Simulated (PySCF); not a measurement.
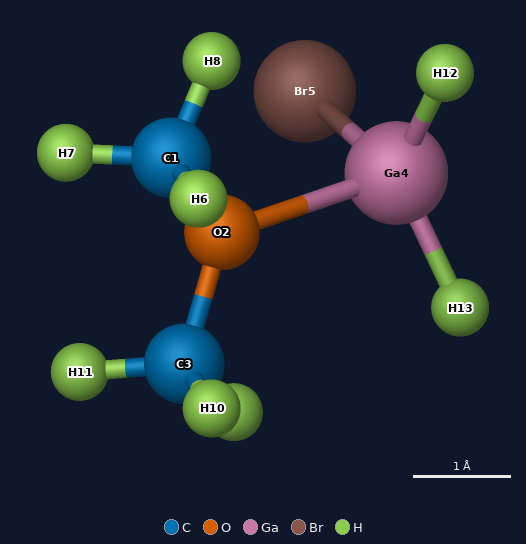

**Figure 1.** The input geometry (ball-and-stick view, seen at a tilt; atoms are numbered from 1 in the order of the input). Sticks mark near contacts. Bond lengths as drawn: Br–Ga 2.27 Å, C–H 1.09 Å, C–O 1.42 Å, Ga–H 1.55 Å and Ga–O 2.18 Å.

Run report: C₂H₈BrGaO, spin–spin coupling calculation

- system: C₂H₈BrGaO
- method: B3LYP/pcseg-1 H:pcJ-1 indirect spin-spin coupling, non-relativistic, gas phase (PySCF 2.14.0)

The geometry comes from this level: GFN2-xTB, coordinate held.

**Input file**
```
{"job": {"kind": "j", "xc": "B3LYP", "basis": {"default": "pcseg-1", "H": "pcJ-1"}, "nuclei": ["H"], "every": 2, "pop": false}, "charge": 0, "multiplicity": 1}
C      0.398679     1.460555    -0.063491
O      0.195241     0.070055     0.117067
C      1.302057    -0.721432    -0.277576
Ga    -1.812009    -0.771480     0.193842
Br    -1.991760    -1.062254     2.436734
H      0.643647     1.686828    -1.105755
H      1.202074     1.811294     0.591759
H     -0.534918     1.956466     0.209181
H      1.004837    -1.764808    -0.155673
H      1.564669    -0.533881    -1.323258
H      2.163495    -0.510615     0.363568
H     -2.574335     0.440369    -0.398339
H     -1.549772    -2.054678    -0.634733
```

The first line tells a small driver script what to run in PySCF; the rest is the geometry in Å.

Command:
```bash
OMP_NUM_THREADS=1 python <driver script> task.json out
```

**What the program printed**
```
coarse grid: 50064 points
cycle   1  E = -4654.8154460583  dE = -1.407e+00  |g| = 4.501e-01  |ddm| = 3.054e+00
cycle   2  E = -4654.7810218701  dE =  3.442e-02  |g| = 6.297e-01  |ddm| = 1.023e+00
cycle   3  E = -4654.8585903556  dE = -7.757e-02  |g| = 9.458e-02  |ddm| = 5.675e-01
cycle   4  E = -4654.8601875701  dE = -1.597e-03  |g| = 2.784e-02  |ddm| = 1.157e-01
cycle   5  E = -4654.8603957000  dE = -2.081e-04  |g| = 5.766e-03  |ddm| = 4.380e-02
cycle   6  E = -4654.8604064482  dE = -1.075e-05  |g| = 7.092e-04  |ddm| = 8.846e-03
cycle   7  E = -4654.8604066170  dE = -1.688e-07  |g| = 1.625e-04  |ddm| = 1.048e-03
final grid: 102968 points
cycle   8  E = -4654.8603781973  dE = -4.574e-08  |g| = 1.759e-04  |ddm| = 1.303e-03
cycle   9  E = -4654.8603781959  dE =  1.390e-09  |g| = 1.943e-04  |ddm| = 3.379e-04
cycle  10  E = -4654.8603782057  dE = -9.786e-09  |g| = 2.117e-05  |ddm| = 1.754e-04
cycle  11  E = -4654.8603782058  dE = -8.458e-11  |g| = 9.396e-06  |ddm| = 2.211e-05
```

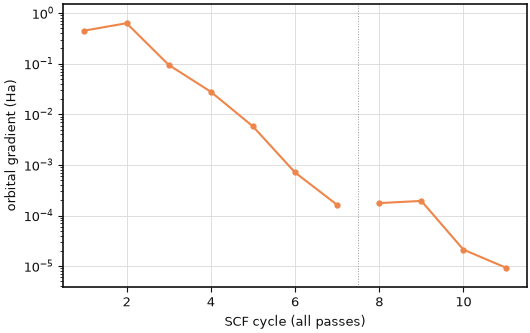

**Figure 2.** Convergence of the self-consistent field: orbital gradient against the SCF cycle. The dotted line marks the change from a coarse to the final integration grid. The first 7 cycles use a coarse grid, the final grid takes over at cycle 8, and the field converges after 11 cycles in all.

```
converged SCF energy = -4654.8603782058

Indirect spin-spin couplings (Hz)
  i      j    bonds     total        FC       PSO       DSO        SD
  5 H    6 H    2     -8.147    -7.863     2.020    -2.304         -
  5 H    7 H    2    -12.507   -12.392     1.968    -2.083         -
  5 H    8 H    4     -0.529    -0.193     1.250    -1.586         -
  5 H    9 H    4      0.820     0.079    -0.960     1.702         -
  5 H   10 H    4      0.779     0.806     0.621    -0.648         -
  5 H   11 H    4      0.532    -0.109     0.080     0.561         -
  5 H   12 H    4     -0.600    -0.068     0.363    -0.895         -
  6 H    7 H    2    -12.901   -12.772     1.972    -2.101         -
  6 H    8 H    4     -0.680    -0.321     1.304    -1.662         -
  6 H    9 H    4      0.779     0.807     0.620    -0.647         -
  6 H   10 H    4      0.666     0.058    -0.757     1.365         -
  6 H   11 H    4     -0.238    -0.148     0.722    -0.811         -
  6 H   12 H    4      0.309     1.299     0.796    -1.786         -
  7 H    8 H    4      1.628     2.111     1.459    -1.942         -
  7 H    9 H    4     -0.530    -0.193     1.251    -1.587         -
  7 H   10 H    4     -0.679    -0.320     1.304    -1.663         -
  7 H   11 H    4      1.479    -0.487    -0.967     2.933         -
  7 H   12 H    4     -1.310     0.531     0.411    -2.252         -
  8 H    9 H    2    -12.478   -12.364     1.969    -2.084         -
  8 H   10 H    2    -12.884   -12.756     1.973    -2.102         -
  8 H   11 H    4     -1.310     0.522     0.410    -2.242         -
  8 H   12 H    4      1.467    -0.491    -0.967     2.926         -
  9 H   10 H    2     -8.243    -7.964     2.016    -2.295         -
  9 H   11 H    4     -0.587    -0.068     0.362    -0.880         -
  9 H   12 H    4      0.515    -0.112     0.085     0.541         -
 10 H   11 H    4      0.301     1.284     0.800    -1.782         -
 10 H   12 H    4     -0.239    -0.143     0.718    -0.813         -
 11 H   12 H    2     48.196    53.284     0.374    -5.462         -
```

**Results in brief**

```csv
quantity,value
outcome,converged
total energy,−4654.860378 hartree
HOMO,−6.98 eV
LUMO,−0.08 eV
dipole moment,5.46 D
hardware,"1 CPU thread, shared host"
wall time,29 s
peak memory,0.89 GiB
```

**Notes**

Spin–orbit coupling is left out, which matters for the heavy atoms.

Hardware used: one thread of Arm Neoverse V1. The machine was shared with other jobs.
